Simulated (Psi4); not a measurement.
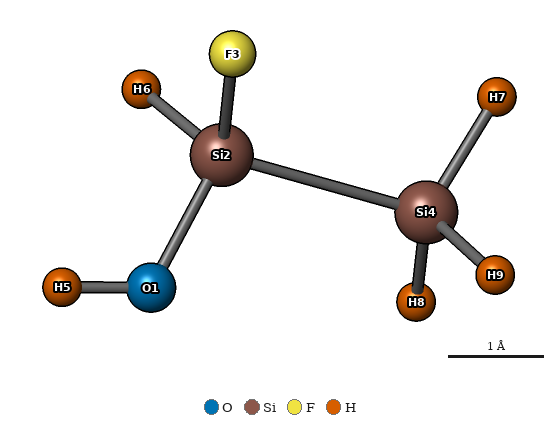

*The structure (ball-and-stick view, seen at a tilt; atoms are numbered from 1 in the order of the input).*

Bond lengths as drawn: F–Si 1.65 Å, H–O 0.96 Å, H–Si 1.49 Å, O–Si 1.66 Å and Si–Si 2.34 Å.

# Si₂H₅OF (charge −1): single-point calculation

System: Si₂H₅OF, charge −1, multiplicity 2.
Method: wB97X-D/def2-SVPD, UKS (Psi4 1.11).

The geometry was optimised with wB97X-D/def2-SVPD.

**The input (job.in)**
```
memory 1600 mb

molecule mol {
  -1 2
  O     -0.383668    -0.628419     1.781616
  Si    -0.829799    -0.170906     0.246680
  F     -1.797780     1.157188     0.319613
  Si     1.142615     0.375844    -0.890726
  H     -1.031156    -1.018715     2.371415
  H     -1.678501    -1.222338    -0.377878
  H      0.812195     0.840608    -2.266996
  H      2.004203    -0.836806    -0.978967
  H      1.865714     1.450400    -0.157713
  symmetry c1
}

set globals {
  reference uks
}

E = energy("wb97x-d/def2-SVPD")
```

Machine: 1 thread of AMD EPYC (Zen 3), 176 GiB of memory available, shared host.

Launch command:
```bash
psi4 job.in job.out -n 1
```

**The program's output**
```
Psi4 1.11 release

   => Loading Basis Set <=

    Name: DEF2-SVPD
    Role: ORBITAL
    Keyword: BASIS

   => WB97X-D: Empirical Dispersion <=

    Chai and Head-Gordon Dispersion Correction

        s6 =       1.000000

         ---------------------------------------------------------
                                   SCF
                              UKS Reference
                        1 Threads,   1525 MiB Core
         ---------------------------------------------------------

  ==> Geometry <==

    Molecular point group: c1
    Full point group: C1

    Geometry (in Angstrom), charge = -1, multiplicity = 2:

       Center              X                  Y                   Z               Mass
    ------------   -----------------  -----------------  -----------------  -----------------
         O           -0.075788984006    -0.804212252218     1.623996297466    15.994914619570
         SI          -0.521919984006    -0.346699252218     0.089060297466    27.976926534650
         F           -1.489900984006     0.981394747782     0.161993297466    18.998403162730
         SI           1.450494015994     0.200050747782    -1.048345702534    27.976926534650
         H           -0.723276984006    -1.194508252218     2.213795297466     1.007825032230
         H           -1.370621984006    -1.398131252218    -0.535497702534     1.007825032230
         H            1.120074015994     0.664814747782    -2.424615702534     1.007825032230
         H            2.312082015994    -1.012599252218    -1.136586702534     1.007825032230
         H            2.173593015994     1.274606747782    -0.315332702534     1.007825032230

  Running in c1 symmetry.

  Rotational constants: A =      0.20240  B =      0.09420  C =      0.07185 [cm^-1]
  Rotational constants: A =   6067.66271  B =   2824.09242  C =   2153.91300 [MHz]
  Nuclear repulsion =  225.400700512393485

  Charge       = -1
  Multiplicity = 2
  Electrons    = 51
  Nalpha       = 26
  Nbeta        = 25

  ==> Algorithm <==

  SCF Algorithm Type is DF.
  DIIS enabled.
  MOM disabled.
  Fractional occupation disabled.
  Guess Type is SAD.
  Energy threshold   = 1.00e-06
  Density threshold  = 1.00e-06
  Integral threshold = 1.00e-12

  ==> Primary Basis <==

  Basis Set: DEF2-SVPD
    Blend: DEF2-SVPD
    Number of shells: 58
    Number of basis functions: 134
    Number of Cartesian functions: 142
    Spherical Harmonics?: true
    Max angular momentum: 2

  ==> DFT Potential <==

   => LibXC <=

    Version 7.1.2

   => Composite Functional: WB97X-D <=

    wB97X-D Hyb-GGA Exchange-Correlation Functional

    Deriv               =              1
    GGA                 =           TRUE
    Meta                =          FALSE

    Exchange Hybrid     =           TRUE
    MP2 Hybrid          =          FALSE

   => Exchange-Correlation Functionals <=

    1.0000   wB97X-D range-separated functional

   => Exact (HF) Exchange <=

    0.7780            HF,LR [omega = 0.2000]
    0.2220               HF

   => LibXC Density Thresholds  <==

    XC_HYB_GGA_XC_WB97X_D:  1.00E-14

   => Molecular Quadrature <=

    Radial Scheme          =       TREUTLER
    Pruning Scheme         =           NONE
    Nuclear Scheme         =       TREUTLER

    Blocking Scheme        =         OCTREE
    BS radius alpha        =              1
    Pruning alpha          =              1
    Radial Points          =             75
    Spherical Points       =            302
    Total Points           =         195565
    Total Blocks           =           1507
    Max Points             =            256
    Max Functions          =            132
    Weights Tolerance      =       1.00E-15

   => Loading Basis Set <=

    Name: (DEF2-SVPD AUX)
    Role: JKFIT
    Keyword: DF_BASIS_SCF

  ==> Integral Setup <==

  DFHelper Memory: AOs need 0.203 GiB; user supplied 0.502 GiB.
  SCF_SUBTYPE=INCORE selected. In-core MEM_DF algorithm will be used.
  Using in-core AOs.

  ==> MemDFJK: Density-Fitted J/K Matrices <==

    J tasked:                   Yes
    K tasked:                   Yes
    wK tasked:                  Yes
    Omega:                2.000E-01
    Memory [MiB]:               513
    Algorithm:                 Core
    Schwarz Cutoff:           1E-12
    Mask sparsity (%):       1.5371
    Fitting Condition:        1E-10

   => Auxiliary Basis Set <=

  Basis Set: (DEF2-SVPD AUX)
    Blend: DEF2-UNIVERSAL-JKFIT
    Number of shells: 156
    Number of basis functions: 500
    Number of Cartesian functions: 596
    Spherical Harmonics?: true
    Max angular momentum: 4

  Cached 100.0% of DFT collocation blocks in 0.616 [GiB].

  Minimum eigenvalue in the overlap matrix is 3.4456877579E-04.
  Reciprocal condition number of the overlap matrix is 4.2344207539E-05.
    Using symmetric orthogonalization.

  ==> Pre-Iterations <==

  SCF Guess: Superposition of Atomic Densities via on-the-fly atomic UHF (no occupation information).

   -------------------------
    Irrep   Nso     Nmo
   -------------------------
     A        134     134
   -------------------------
    Total     134     134
   -------------------------

  ==> Iterations <==

                           Total Energy        Delta E     RMS |[F,P]|

   @DF-UKS iter SAD:  -755.97198632849029   -7.55972e+02   0.00000e+00
   @DF-UKS iter   1:  -756.48869453464920   -5.16708e-01   5.65398e-03 DIIS/ADIIS
   @DF-UKS iter   2:  -756.40929660659265    7.93979e-02   7.05752e-03 DIIS/ADIIS
   @DF-UKS iter   3:  -756.73174806451914   -3.22451e-01   4.81374e-04 DIIS/ADIIS
   @DF-UKS iter   4:  -756.73449980105215   -2.75174e-03   2.21344e-04 DIIS/ADIIS
   @DF-UKS iter   5:  -756.73559859714157   -1.09880e-03   1.21199e-04 DIIS/ADIIS
   @DF-UKS iter   6:  -756.73638503071652   -7.86434e-04   8.06551e-05 DIIS
   @DF-UKS iter   7:  -756.73711831100570   -7.33280e-04   7.08782e-05 DIIS
   @DF-UKS iter   8:  -756.73853810936907   -1.41980e-03   6.81212e-05 DIIS
   @DF-UKS iter   9:  -756.74018184586748   -1.64374e-03   6.14861e-05 DIIS
   @DF-UKS iter  10:  -756.74184493302266   -1.66309e-03   5.67490e-05 DIIS
   @DF-UKS iter  11:  -756.74482398629243   -2.97905e-03   1.25558e-04 DIIS/ADIIS
   @DF-UKS iter  12:  -756.74472068408784    1.03302e-04   3.40609e-05 DIIS
   @DF-UKS iter  13:  -756.74559649100468   -8.75807e-04   6.45615e-05 DIIS
   @DF-UKS iter  14:  -756.74568324079746   -8.67498e-05   8.55211e-05 DIIS
   @DF-UKS iter  15:  -756.74575130180074   -6.80610e-05   5.86530e-05 DIIS
   @DF-UKS iter  16:  -756.74581523761913   -6.39358e-05   4.10284e-05 DIIS
   @DF-UKS iter  17:  -756.74583626869833   -2.10311e-05   2.98957e-05 DIIS
   @DF-UKS iter  18:  -756.74585266458007   -1.63959e-05   3.74999e-06 DIIS
   @DF-UKS iter  19:  -756.74585324070358   -5.76124e-07   1.05072e-06 DIIS
   @DF-UKS iter  20:  -756.74585326870601   -2.80024e-08   1.07944e-06 DIIS
   @DF-UKS iter  21:  -756.74585329155877   -2.28528e-08   1.74924e-07 DIIS
  Energy and wave function converged.

  ==> Post-Iterations <==

   Electrons on quadrature grid:
      Nalpha   =   25.9999972364 ; deviation = -2.764e-06
      Nbeta    =   25.0000024112 ; deviation = 2.411e-06
      Ntotal   =   50.9999996476 ; deviation = -3.524e-07

   @Spin Contamination Metric:   1.461663486E-03
   @S^2 Expected:                7.500000000E-01
   @S^2 Observed:                7.514616635E-01
   @S   Expected:                5.000000000E-01
   @S   Observed:                5.000000000E-01

    Orbital Energies [Eh]
    ---------------------

    Alpha Occupied:

       1A    -66.154209     2A    -66.110419     3A    -24.637106
       4A    -19.086964     5A     -5.272128     6A     -5.241834
       7A     -3.623369     8A     -3.620265     9A     -3.618798
      10A     -3.590070    11A     -3.589517    12A     -3.588966
      13A     -1.089566    14A     -0.914643    15A     -0.510666
      16A     -0.462044    17A     -0.420808    18A     -0.369301
      19A     -0.359778    20A     -0.325260    21A     -0.290100
      22A     -0.287164    23A     -0.270791    24A     -0.247104
      25A     -0.203527    26A      0.051011

    Alpha Virtual:

      27A      0.194676    28A      0.213476    29A      0.220002
      30A      0.233551    31A      0.257882    32A      0.267572
      33A      0.275490    34A      0.283711    35A      0.293759
      36A      0.303237    37A      0.310486    38A      0.333952
      39A      0.344080    40A      0.352929    41A      0.367879
      42A      0.384525    43A      0.399818    44A      0.413741
      45A      0.415137    46A      0.426180    47A      0.441272
      48A      0.455979    49A      0.456730    50A      0.467547
      51A      0.476757    52A      0.482696    53A      0.498156
      54A      0.502107    55A      0.515788    56A      0.519172
      57A      0.532930    58A      0.549769    59A      0.566782
      60A      0.574951    61A      0.588399    62A      0.605241
      63A      0.606444    64A      0.618769    65A      0.632841
      66A      0.643856    67A      0.656771    68A      0.664392
      69A      0.681062    70A      0.726260    71A      0.735206
      72A      0.775207    73A      0.795155    74A      0.809193
      75A      0.829156    76A      0.838138    77A      0.865572
      78A      0.867831    79A      0.881050    80A      0.889502
      81A      0.920959    82A      0.939463    83A      0.956475
      84A      0.967273    85A      0.993231    86A      0.996257
      87A      1.038978    88A      1.055048    89A      1.071601
      90A      1.079562    91A      1.111189    92A      1.181321
      93A      1.186535    94A      1.191228    95A      1.208668
      96A      1.240064    97A      1.271644    98A      1.277704
      99A      1.330520   100A      1.385297   101A      1.400798
     102A      1.579586   103A      1.652766   104A      1.770418
     105A      1.787925   106A      1.823762   107A      1.921477
     108A      1.945314   109A      1.960215   110A      1.980006
     111A      2.017268   112A      2.042278   113A      2.073351
     114A      2.119214   115A      2.126533   116A      2.128711
     117A      2.141246   118A      2.275008   119A      2.329269
     120A      2.392719   121A      2.467234   122A      2.486747
     123A      2.494664   124A      2.587826   125A      3.137605
     126A      3.195989   127A      3.293647   128A      3.439299
     129A      3.617506   130A      3.630178   131A      3.648838
     132A      3.654281   133A      3.802825   134A      4.136115

    Beta Occupied:

       1A    -66.153775     2A    -66.110393     3A    -24.636537
       4A    -19.084415     5A     -5.271725     6A     -5.241844
       7A     -3.623140     8A     -3.619029     9A     -3.618376
      10A     -3.590085    11A     -3.589307    12A     -3.589063
      13A     -1.088358    14A     -0.909429    15A     -0.505544
      16A     -0.459781    17A     -0.418505    18A     -0.366637
      19A     -0.357525    20A     -0.322340    21A     -0.287993
      22A     -0.282087    23A     -0.267019    24A     -0.243472
      25A     -0.199393

    Beta Virtual:

      26A      0.196919    27A      0.208552    28A      0.221065
      29A      0.223140    30A      0.252669    31A      0.256303
      32A      0.274933    33A      0.281603    34A      0.289439
      35A      0.301341    36A      0.308898    37A      0.314922
      38A      0.337297    39A      0.348970    40A      0.354997
      41A      0.372447    42A      0.390023    43A      0.399222
      44A      0.411919    45A      0.417127    46A      0.427031
      47A      0.442458    48A      0.456944    49A      0.457619
      50A      0.467506    51A      0.478012    52A      0.483932
      53A      0.498906    54A      0.503045    55A      0.520098
      56A      0.522152    57A      0.536890    58A      0.552889
      59A      0.569734    60A      0.577180    61A      0.589362
      62A      0.607160    63A      0.618244    64A      0.624238
      65A      0.637137    66A      0.645197    67A      0.658896
      68A      0.668530    69A      0.691733    70A      0.729971
      71A      0.739892    72A      0.775910    73A      0.796459
      74A      0.812666    75A      0.829364    76A      0.837716
      77A      0.865060    78A      0.866985    79A      0.879977
      80A      0.890506    81A      0.921258    82A      0.941194
      83A      0.956893    84A      0.969427    85A      0.993887
      86A      0.997275    87A      1.039462    88A      1.056833
      89A      1.072202    90A      1.081330    91A      1.113224
      92A      1.181907    93A      1.187232    94A      1.196669
      95A      1.209737    96A      1.243499    97A      1.274124
      98A      1.281772    99A      1.333242   100A      1.386257
     101A      1.407218   102A      1.580199   103A      1.653228
     104A      1.770423   105A      1.788260   106A      1.825352
     107A      1.924055   108A      1.946703   109A      1.961696
     110A      1.981758   111A      2.019134   112A      2.042380
     113A      2.074136   114A      2.119725   115A      2.128494
     116A      2.131101   117A      2.142057   118A      2.277369
     119A      2.329735   120A      2.393465   121A      2.467961
     122A      2.488158   123A      2.497520   124A      2.592098
     125A      3.140091   126A      3.198661   127A      3.295458
     128A      3.441239   129A      3.618223   130A      3.630946
     131A      3.649249   132A      3.655397   133A      3.803711
     134A      4.138902

    Final Occupation by Irrep:
              A
    DOCC [    25 ]
    SOCC [     1 ]
    NA   [    26 ]
    NB   [    25 ]

  @DF-UKS Final Energy:  -756.74585329155877

   => Energetics <=

    Nuclear Repulsion Energy =            225.4007005123934846
    One-Electron Energy =               -1505.7909198347438178
    Two-Electron Energy =                 568.6735216533946868
    DFT Exchange-Correlation Energy =     -45.0261755929575642
    Empirical Dispersion Energy =          -0.0029800296456330
    VV10 Nonlocal Energy =                  0.0000000000000000
    Total Energy =                       -756.7458532915587739

  UHF NO Occupations:
  HONO-2 :   24  A 1.9998463
  HONO-1 :   25  A 1.9995880
  HONO-0 :   26  A 1.0000000
  LUNO+0 :   27  A 0.0004120
  LUNO+1 :   28  A 0.0001537
  LUNO+2 :   29  A 0.0000530
  LUNO+3 :   30  A 0.0000393

Computation Completed

Properties will be evaluated at   0.000000,   0.000000,   0.000000 [a0]

Properties computed using the SCF density matrix

 Multipole Moments:

 ------------------------------------------------------------------------------------
     Multipole            Electronic (a.u.)      Nuclear  (a.u.)        Total (a.u.)
 ------------------------------------------------------------------------------------

 L = 1.  Multiply by 2.5417464519 to convert [e a0] to [Debye]
 Dipole X            :         -4.1083788            4.7176366            0.6092579
 Dipole Y            :          3.1146914           -2.4945171            0.6201743
 Dipole Z            :          0.9087704           -2.2267080           -1.3179376
 Magnitude           :                                                    1.5788511

 ------------------------------------------------------------------------------------

	total time  =         61 seconds =       1.02 minutes

    Psi4 run time: 0:01:00.79
```

**Results in brief**

| quantity | value |
| --- | --- |
| outcome | converged |
| total energy | −756.745853 hartree |
| dispersion energy | −0.002980 hartree |
| basis functions | 134 |
| ⟨S²⟩ | 0.751 |
| wall time | 64 s |
| peak memory | 1 GiB |

**Notes**

Further notes kept with the run: unbound anion.
